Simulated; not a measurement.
Run report: WH6F, geometry relaxation

The run: geometry relaxation of WH6F, multiplicity 2. Method and program: UKS B3LYP-D4/def2-SVP.

The input holds or restrains some coordinates. It belongs to a series of runs on one base structure; here: pulled along the bonds that form and break, towards end A. Figures and captions count atoms from 1; the log counts them from 0 in places.

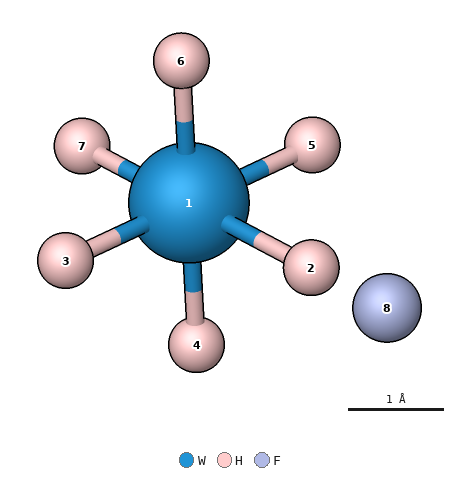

Figure 1. The input geometry (ball-and-stick view, seen at a tilt; atoms are numbered from 1 in the order of the input). Sticks mark near contacts. Bond lengths as drawn: H–W 1.72 to 1.97 Å.

Key numbers

```json
{"quantity": "outcome", "value": "converged under the restraints of the input"}
{"quantity": "total energy", "value": "−4631.3257 eV"}
{"quantity": "mean-field energy", "value": "−4631.1490 eV"}
{"quantity": "⟨S²⟩", "value": "0.754"}
{"quantity": "largest force (length of the vector) at the end, held atoms and coordinates included", "value": "0.872 eV/Å"}
{"quantity": "hardware", "value": "2 threads of Arm Neoverse V1, 24 GiB of memory available, shared host"}
{"quantity": "wall time", "value": "1.9 min (CPU time 3.8 min)"}
{"quantity": "peak memory", "value": "0.25 GiB"}
```

Input file
```yaml
crystal:
  periodic: [false, false, false]
  atoms:
    - { symbol: W, position_ang: [0.0, 0.0, 0.0] }
    - { symbol: H, position_ang: [0.0, 0.0, 1.97] }
    - { symbol: H, position_ang: [1.72, 0.0, 0.0] }
    - { symbol: H, position_ang: [0.0, 1.72, 0.0] }
    - { symbol: H, position_ang: [-1.72, 0.0, 0.0] }
    - { symbol: H, position_ang: [0.0, -1.72, 0.0] }
    - { symbol: H, position_ang: [0.0, 0.0, -1.72] }
    - { symbol: F, position_ang: [0.0, 0.0, 3.19] }
magnetization:
  spin_polarized: true
  initial_magnetization: 1
basis:
  gaussian: { orbitals: def2-SVP }
hamiltonian:
  xc: b3lyp
  dispersion: d4
relax:
  f_tol: 0.15
  max_steps: 25
  restrain:
    - { distance: [1, 7], at: 2.12, k: 30.0 }
    - { distance: [0, 1], at: 1.72, k: 30.0 }
output:
  orbitals: {}
```

Command:
```bash
dft run input.yaml --threads 2 --pin off --max-ram 3072MiB --backend cpu --events-out ev --progress --plain --runs-dir out
```

What the program printed
```
The last accepted step is kept in [file] (removed where the run ends without a failure and the disk answers)
Engine: dft, aarch64-unknown-linux-gnu
Functional definition: B3LYP
  parameter a0 = 0.2
  parameter ax = 0.72
  parameter ac = 0.81
  exchange = (1 - a0 - ax)*slater_x + ax*b88_x + a0*exact_x
  correlation = (1 - ac)*vwn_rpa_c + ac*lyp_c
830 factors; integrals over basis functions are off by at most 4.3e-4 eV
mean field evaluation 1: about -4624.2793 eV, gradient 2.8e1 eV
mean field evaluation 2: about -4497.0987 eV, gradient 1.8e2 eV
mean field evaluation 4: about -4626.9505 eV, gradient 1.6e1 eV
mean field evaluation 8: about -4628.5152 eV, gradient 3.1e0 eV
mean field evaluation 16: about -4628.7352 eV, gradient 6.8e-2 eV
mean field evaluation 32: about -4628.7409 eV, gradient 2.9e-1 eV
mean field evaluation 64: about -4628.7482 eV, gradient 5.6e-3 eV
mean field evaluation 96: about -4628.0555 eV, gradient 2.5e0 eV
mean field evaluation 128: about -4628.2139 eV, gradient 6.1e-1 eV
mean field evaluation 160: about -4628.3658 eV, gradient 3.5e-2 eV
mean field evaluation 192: about -4628.7301 eV, gradient 9.1e-1 eV
mean field evaluation 224: about -4628.8970 eV, gradient 1.2e0 eV
mean field evaluation 256: about -4628.7955 eV, gradient 6.5e-1 eV
mean field evaluation 288: about -4628.8084 eV, gradient 4.4e-1 eV
mean field evaluation 320: about -4629.0208 eV, gradient 3.8e-1 eV
mean field evaluation 352: about -4628.7883 eV, gradient 3.0e-1 eV
mean field evaluation 384: about -4628.7280 eV, gradient 6.9e-1 eV
mean field evaluation 416: about -4628.3732 eV, gradient 8.7e-1 eV
mean field evaluation 448: about -4628.7829 eV, gradient 4.6e-1 eV
mean field evaluation 480: about -4628.2747 eV, gradient 6.8e-1 eV
mean field evaluation 512: about -4628.9677 eV, gradient 4.1e-1 eV
mean field evaluation 544: about -4628.9716 eV, gradient 2.9e0 eV
mean field -4629.02438546 eV, -170.1135085004 hartree, gradient 5.2e-7 eV, S^2 1.550598; 36 other end points of the search recorded, 0 dependent functions left out
the calculation of the forces begins
reference -4629.02467731 eV, -170.1135192257 hartree; 15, 14 occupied and 61, 62 virtual orbitals, 830 factors
WARN: the results are in doubt because the forces break the atoms' symmetry
relax step   1: F+E_penalty+E_count = -4629.21117670 eV  Δ(F+E_penalty+E_count) = +0.000e0 eV  max|allowed force component| = 7.120e0 eV/Å  E_restraint = 13.08750000 eV  max|allowed force component, restraints' pulls added| = 2.738e1 eV/Å  Δτ_max = 0.0000 Å  (2406 SCF iters, accepted)
  distance H 1 - F 7 = 1.2200 Å
  distance W 0 - H 1 = 1.9700 Å
these checks for a lower state are left out or cut short: starts, cluster_reference, orbital_swaps, neighbouring_geometries, increment
830 factors; integrals over basis functions are off by at most 3.7e-4 eV
mean field evaluation 576: about -4627.6009 eV, gradient 4.9e-2 eV
mean field -4627.60107233 eV, -170.0612027074 hartree, gradient 6.6e-7 eV, S^2 1.451962; 0 other end points of the search recorded, 0 dependent functions left out
the calculation of the forces begins
reference -4627.60136790 eV, -170.0612135694 hartree; 15, 14 occupied and 61, 62 virtual orbitals, 830 factors
relax step   2: F+E_penalty+E_count = -4627.77797918 eV  Δ(F+E_penalty+E_count) = +1.433e0 eV  max|allowed force component| = 6.411e0 eV/Å  E_restraint = 5.44227377 eV  max|allowed force component, restraints' pulls added| = 1.449e1 eV/Å  Δτ_max = 0.1944 Å  (180 SCF iters, accepted)
  distance H 1 - F 7 = 1.5266 Å
  distance W 0 - H 1 = 1.8234 Å
these checks for a lower state are left out or cut short: starts, cluster_reference, orbital_swaps, neighbouring_geometries, increment
830 factors; integrals over basis functions are off by at most 5.2e-4 eV
mean field evaluation 608: about -4627.4468 eV, gradient 4.8e-1 eV
mean field -4627.44912751 eV, -170.0556188382 hartree, gradient 5.2e-6 eV, S^2 1.417976; 0 other end points of the search recorded, 0 dependent functions left out
the calculation of the forces begins
reference -4627.44942807 eV, -170.0556298836 hartree; 15, 14 occupied and 61, 62 virtual orbitals, 830 factors
relax step   3: F+E_penalty+E_count = -4627.62047705 eV  Δ(F+E_penalty+E_count) = +1.575e-1 eV  max|allowed force component| = 4.668e0 eV/Å  E_restraint = 0.69173463 eV  max|allowed force component, restraints' pulls added| = 5.126e0 eV/Å  Δτ_max = 0.1941 Å  (151 SCF iters, accepted)
  distance H 1 - F 7 = 1.9084 Å
  distance W 0 - H 1 = 1.7566 Å
these checks for a lower state are left out or cut short: starts, cluster_reference, orbital_swaps, neighbouring_geometries, increment
830 factors; integrals over basis functions are off by at most 5.4e-4 eV
mean field evaluation 640: about -4629.0377 eV, gradient 5.0e-6 eV
mean field -4629.03774803 eV, -170.1139995655 hartree, gradient 3.1e-7 eV, S^2 0.753927; 0 other end points of the search recorded, 0 dependent functions left out
the calculation of the forces begins
reference -4629.03803296 eV, -170.1140100367 hartree; 15, 14 occupied and 61, 62 virtual orbitals, 830 factors
relax step   4: F+E_penalty+E_count = -4629.20536360 eV  Δ(F+E_penalty+E_count) = -1.585e0 eV  max|allowed force component| = 3.045e0 eV/Å  E_restraint = 0.07817008 eV  max|allowed force component, restraints' pulls added| = 3.045e0 eV/Å  Δτ_max = 0.1952 Å  (176 SCF iters, accepted)
  distance H 1 - F 7 = 2.1710 Å
  distance W 0 - H 1 = 1.7711 Å
these checks for a lower state are left out or cut short: starts, cluster_reference, orbital_swaps, neighbouring_geometries, increment
830 factors; integrals over basis functions are off by at most 5.5e-4 eV
mean field -4629.68928541 eV, -170.1379431226 hartree, gradient 6.8e-6 eV, S^2 0.755189; 0 other end points of the search recorded, 0 dependent functions left out
the calculation of the forces begins
reference -4629.68956620 eV, -170.1379534415 hartree; 15, 14 occupied and 61, 62 virtual orbitals, 830 factors
relax step   5: F+E_penalty+E_count = -4629.85775552 eV  Δ(F+E_penalty+E_count) = -6.524e-1 eV  max|allowed force component| = 1.919e0 eV/Å  E_restraint = 0.09257200 eV  max|allowed force component, restraints' pulls added| = 1.919e0 eV/Å  Δτ_max = 0.1116 Å  (74 SCF iters, accepted)
  distance H 1 - F 7 = 2.1324 Å
  distance W 0 - H 1 = 1.7976 Å
these checks for a lower state are left out or cut short: starts, cluster_reference, orbital_swaps, neighbouring_geometries, increment
830 factors; integrals over basis functions are off by at most 5.2e-4 eV
mean field -4630.81379988 eV, -170.1792682671 hartree, gradient 6.3e-6 eV, S^2 0.753750; 0 other end points of the search recorded, 0 dependent functions left out
the calculation of the forces begins
reference -4630.81406837 eV, -170.1792781341 hartree; 15, 14 occupied and 61, 62 virtual orbitals, 830 factors
relax step   6: F+E_penalty+E_count = -4630.98596649 eV  Δ(F+E_penalty+E_count) = -1.128e0 eV  max|allowed force component| = 8.823e-1 eV/Å  E_restraint = 0.02814861 eV  max|allowed force component, restraints' pulls added| = 1.478e0 eV/Å  Δτ_max = 0.1949 Å  (72 SCF iters, accepted)
  distance H 1 - F 7 = 2.1478 Å
  distance W 0 - H 1 = 1.7532 Å
these checks for a lower state are left out or cut short: starts, cluster_reference, orbital_swaps, neighbouring_geometries, increment
830 factors; integrals over basis functions are off by at most 1.0e-3 eV
mean field evaluation 672: about -4631.0929 eV, gradient 1.3e0 eV
mean field -4631.14290399 eV, -170.1913626203 hartree, gradient 5.7e-6 eV, S^2 0.754180; 0 other end points of the search recorded, 0 dependent functions left out
the calculation of the forces begins
reference -4631.14316199 eV, -170.1913721014 hartree; 15, 14 occupied and 61, 62 virtual orbitals, 830 factors
relax step   7: F+E_penalty+E_count = -4631.32042201 eV  Δ(F+E_penalty+E_count) = -3.345e-1 eV  max|allowed force component| = 9.074e-1 eV/Å  E_restraint = 0.01358279 eV  max|allowed force component, restraints' pulls added| = 2.256e-1 eV/Å  Δτ_max = 0.1920 Å  (61 SCF iters, accepted)
  distance H 1 - F 7 = 2.0901 Å
  distance W 0 - H 1 = 1.7237 Å
these checks for a lower state are left out or cut short: starts, cluster_reference, orbital_swaps, neighbouring_geometries, increment
830 factors; integrals over basis functions are off by at most 9.0e-4 eV
mean field -4631.14870473 eV, -170.1915757936 hartree, gradient 7.1e-6 eV, S^2 0.754065; 0 other end points of the search recorded, 0 dependent functions left out
the calculation of the forces begins
reference -4631.14896445 eV, -170.1915853379 hartree; 15, 14 occupied and 61, 62 virtual orbitals, 830 factors
relax step   8: F+E_penalty+E_count = -4631.32541156 eV  Δ(F+E_penalty+E_count) = -4.990e-3 eV  max|allowed force component| = 8.724e-1 eV/Å  E_restraint = 0.00801045 eV  max|allowed force component, restraints' pulls added| = 2.733e-2 eV/Å  Δτ_max = 0.0330 Å  (52 SCF iters, accepted)
  distance H 1 - F 7 = 2.0978 Å
  distance W 0 - H 1 = 1.7265 Å
830 factors; integrals over basis functions are off by at most 9.0e-4 eV
mean field evaluation 704: about -4630.5484 eV, gradient 4.0e0 eV
```

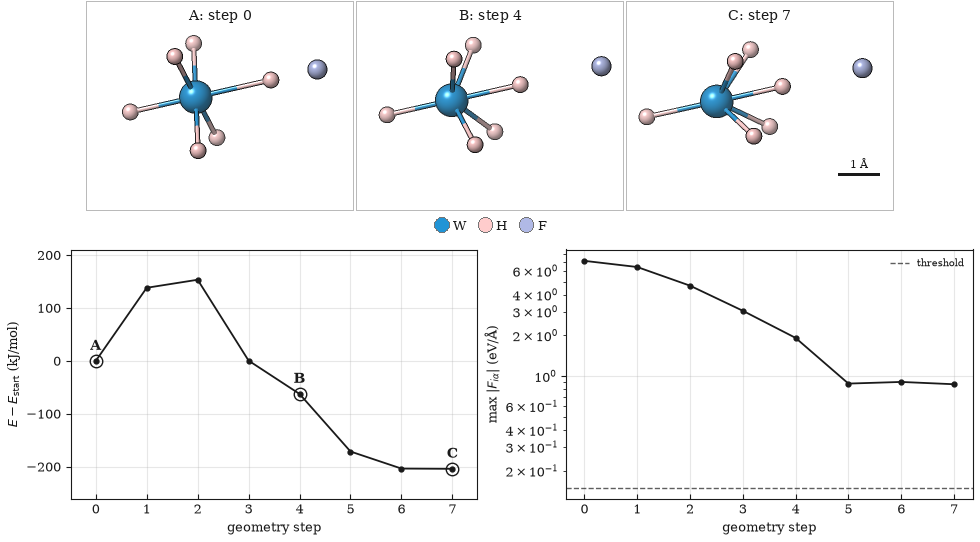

Figure 2. Frames of the restrained relaxation (ball-and-stick view, seen at a tilt) above the curves, on which the letters mark them (the first geometry is step 0 here and step 1 in the log).

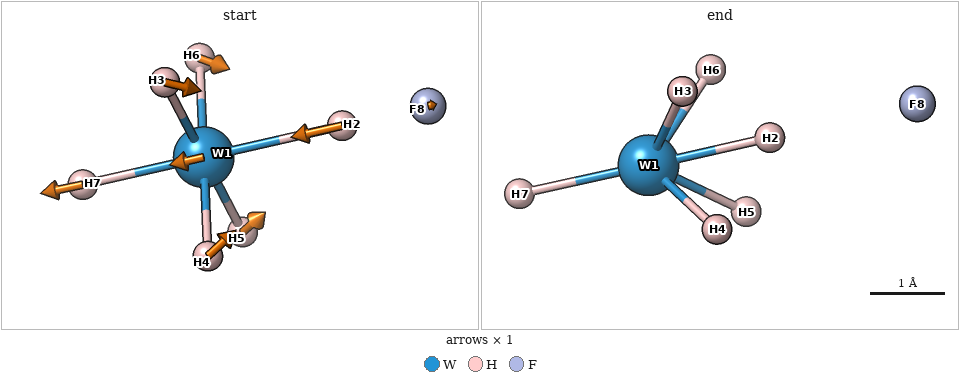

Figure 3. Before (left) and after (right) the restrained relaxation, at one scale (ball-and-stick view, seen at a tilt). The orange arrows give the displacements, at true length. Over 7 geometry steps the energy falls by 204.0 kJ/mol. Largest force component: 7.1 eV/Å at the start, 0.87 eV/Å at the end. The largest move after the best rigid fit is that of H2, 0.75 Å. Largest moves by element: H 0.75 Å, W 0.50 Å, F 0.13 Å. Among the contacts that change: W1–H2 1.970 → 1.727 Å, W1–H7 1.720 → 1.835 Å, W1–H3 1.720 → 1.677 Å. Among the angles that change: H3–W1–H5 180.0° → 112.2°, H2–W1–H3 90.0° → 56.2°, H3–W1–H7 90.0° → 123.8°. (Atoms are counted from 1 in the order of the input.)

```
mean field -4631.14870473 eV, -170.1915757936 hartree, gradient 7.1e-6 eV, S^2 0.754065; 5 other end points of the search recorded, 0 dependent functions left out
the calculation of the forces begins
reference -4631.14896445 eV, -170.1915853379 hartree; 15, 14 occupied and 61, 62 virtual orbitals, 830 factors
Total energy: -4631.32567127 eV, -170.1980791939 hartree
Atom 0 at    -0.004861    -0.002991    -0.502430 Å, force    -0.001103     0.001965    -0.200232 eV/Å
Atom 1 at    -0.002458    -0.001752     1.224111 Å, force     0.003291     0.002660     0.872420 eV/Å
Atom 2 at     1.390411     0.027298     0.428288 Å, force    -0.002429    -0.027335    -0.006602 eV/Å
Atom 3 at     0.020706     1.390338     0.432096 Å, force    -0.024171    -0.004693    -0.011298 eV/Å
Atom 4 at    -1.396077     0.012658     0.438887 Å, force     0.010615     0.008742    -0.007961 eV/Å
Atom 5 at     0.005798    -1.397043     0.434205 Å, force     0.011984     0.011299    -0.002636 eV/Å
Atom 6 at    -0.006311    -0.018633    -2.337084 Å, force     0.000674     0.005086     0.019780 eV/Å
Atom 7 at    -0.007207    -0.009875     3.321926 Å, force     0.001139     0.002275    -0.663471 eV/Å
Dipole moment:    -0.003013     0.004395    -0.608475 e Å
```

Trajectory as extended XYZ (Å, eV, eV/Å), 8 frames, from step=1 to step=8
```
8
Properties=species:S:1:pos:R:3:forces:R:3 step=1 energy=-4629.21118
W     0.0000    0.0000    0.0000    0.0000   0.0000  -4.4757
H     0.0000    0.0000    1.9700    0.0000   0.0000   7.1197
H     1.7200    0.0000    0.0000    1.6047   0.3651   0.7310
H     0.0000    1.7200    0.0000    0.3651   1.6047   0.7310
H    -1.7200    0.0000    0.0000   -1.6047  -0.3651   0.7310
H     0.0000   -1.7200    0.0000   -0.3651  -1.6047   0.7310
H     0.0000    0.0000   -1.7200    0.0000   0.0000   0.5042
F     0.0000    0.0000    3.1900    0.0000   0.0000  -6.0724
8
Properties=species:S:1:pos:R:3:forces:R:3 step=2 energy=-4627.77798
W     0.0000    0.0000   -0.0478    0.0000   0.0000  -4.0191
H     0.0000    0.0000    1.7756    0.0000   0.0000   6.4107
H     1.7746    0.0167    0.0317    0.5546   0.2801   0.8040
H     0.0167    1.7746    0.0317    0.2801   0.5546   0.8040
H    -1.7746   -0.0167    0.0317   -0.5546  -0.2801   0.8040
H    -0.0167   -1.7746    0.0317   -0.2801  -0.5546   0.8040
H     0.0000    0.0000   -1.7166    0.0000   0.0000  -0.6434
F     0.0000    0.0000    3.3021    0.0000   0.0000  -4.9641
8
Properties=species:S:1:pos:R:3:forces:R:3 step=3 energy=-4627.62048
W     0.0000    0.0000   -0.1687    0.0000   0.0000  -4.6676
H     0.0000    0.0000    1.5879    0.0000   0.0000   2.4733
H     1.7794    0.0295    0.0826   -0.4608  -0.0183   1.5515
H     0.0295    1.7794    0.0826   -0.0183  -0.4608   1.5515
H    -1.7794   -0.0295    0.0826    0.4608   0.0183   1.5515
H    -0.0295   -1.7794    0.0826    0.0183   0.4608   1.5515
H     0.0000    0.0000   -1.8058    0.0000   0.0000  -2.7896
F     0.0000    0.0000    3.4963    0.0000   0.0000  -1.2221
8
Properties=species:S:1:pos:R:3:forces:R:3 step=4 energy=-4629.20536
W     0.0000    0.0000   -0.3561    0.0000   0.0000  -0.3667
H     0.0000    0.0000    1.4151    0.0000   0.0000   1.0028
H     1.7357    0.0213    0.1990   -1.6449  -0.0426   0.7634
H     0.0213    1.7357    0.1990   -0.0426  -1.6449   0.7634
H    -1.7357   -0.0213    0.1990    1.6449   0.0426   0.7634
H    -0.0213   -1.7357    0.1990    0.0426   1.6449   0.7634
H     0.0000    0.0000   -2.0010    0.0000   0.0000  -3.0452
F     0.0000    0.0000    3.5860    0.0000   0.0000  -0.6444
8
Properties=species:S:1:pos:R:3:forces:R:3 step=5 energy=-4629.85776
W    -0.0012   -0.0010   -0.3709   -0.0110  -0.0028  -1.3100
H    -0.0064   -0.0084    1.4266    0.0090   0.0078   0.6036
H     1.6649    0.1041    0.2230   -1.2370  -0.1692   0.8252
H     0.1015    1.6664    0.2186   -0.1724  -1.2246   0.8491
H    -1.6661   -0.0852    0.2290    1.2291   0.1949   0.8115
H    -0.0878   -1.6674    0.2234    0.1899   1.2154   0.8265
H    -0.0023   -0.0054   -2.0688   -0.0070  -0.0207  -1.9193
F    -0.0025   -0.0032    3.5590   -0.0007  -0.0009  -0.6865
8
Properties=species:S:1:pos:R:3:forces:R:3 step=6 energy=-4630.98597
W    -0.0040   -0.0029   -0.4578    0.0448   0.0554  -0.0878
H    -0.0059   -0.0087    1.2953    0.0081   0.0117   0.7264
H     1.5150    0.1010    0.3445   -0.7665  -0.1897   0.2123
H     0.0959    1.5180    0.3448   -0.1911  -0.7851   0.2132
H    -1.5210   -0.0655    0.3487    0.7284   0.1782   0.2318
H    -0.0709   -1.5235    0.3439    0.1778   0.7394   0.2294
H    -0.0054   -0.0135   -2.2226   -0.0011  -0.0094  -0.8823
F    -0.0037   -0.0050    3.4432   -0.0004  -0.0004  -0.6431
8
Properties=species:S:1:pos:R:3:forces:R:3 step=7 energy=-4631.32042
W    -0.0057   -0.0025   -0.5088   -0.0026   0.0049  -0.3255
H    -0.0032   -0.0031    1.2149   -0.0015  -0.0001   0.9074
H     1.3651    0.0448    0.4400    0.1900  -0.0585   0.0063
H     0.0351    1.3662    0.4455   -0.0541   0.1771  -0.0058
H    -1.3753    0.0092    0.4485   -0.1674   0.0290   0.0080
H    -0.0009   -1.3764    0.4419    0.0338  -0.1648   0.0136
H    -0.0078   -0.0255   -2.3469    0.0007   0.0095   0.0665
F    -0.0074   -0.0126    3.3050    0.0011   0.0030  -0.6704
8
Properties=species:S:1:pos:R:3:forces:R:3 step=8 energy=-4631.32541
W    -0.0049   -0.0030   -0.5024   -0.0011   0.0020  -0.2002
H    -0.0025   -0.0018    1.2241    0.0033   0.0027   0.8724
H     1.3904    0.0273    0.4283   -0.0024  -0.0273  -0.0066
H     0.0207    1.3903    0.4321   -0.0242  -0.0047  -0.0113
H    -1.3961    0.0127    0.4389    0.0106   0.0087  -0.0080
H     0.0058   -1.3970    0.4342    0.0120   0.0113  -0.0026
H    -0.0063   -0.0186   -2.3371    0.0007   0.0051   0.0198
F    -0.0072   -0.0099    3.3219    0.0011   0.0023  -0.6635
```

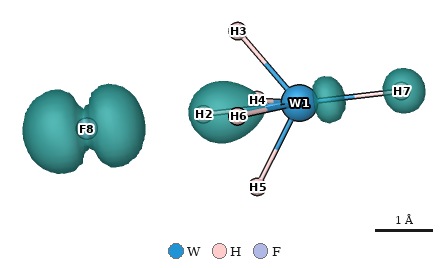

Figure 4. Isosurface of the spin density at +0.03 e/Å³ (teal), seen at an oblique angle. The unpaired spin (1 electron) lies mostly on F8 (about 0.8) and W1 (about 0.1), in electrons by Hirshfeld's partition.

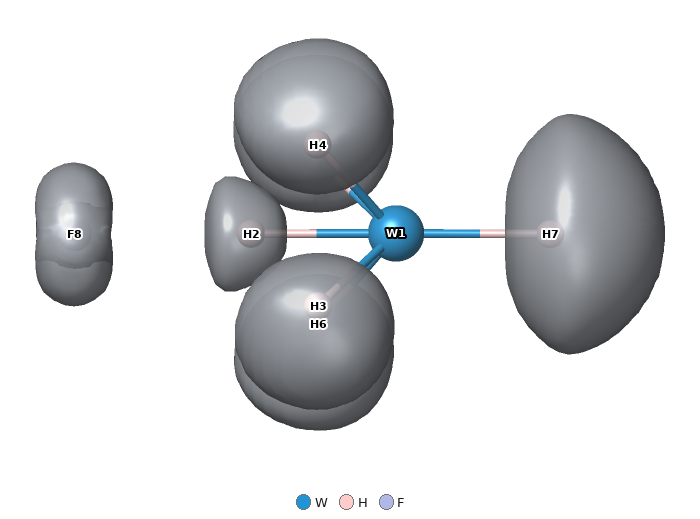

Figure 5. Isosurface of the ELF at 0.8 (grey), seen from the side. Core shells and regions of very low density are left out. Along the contacts the grid gives the following. W–H (1.68 Å): the ELF climbs to about 1 towards the hydrogen, as it does in any bond to H.
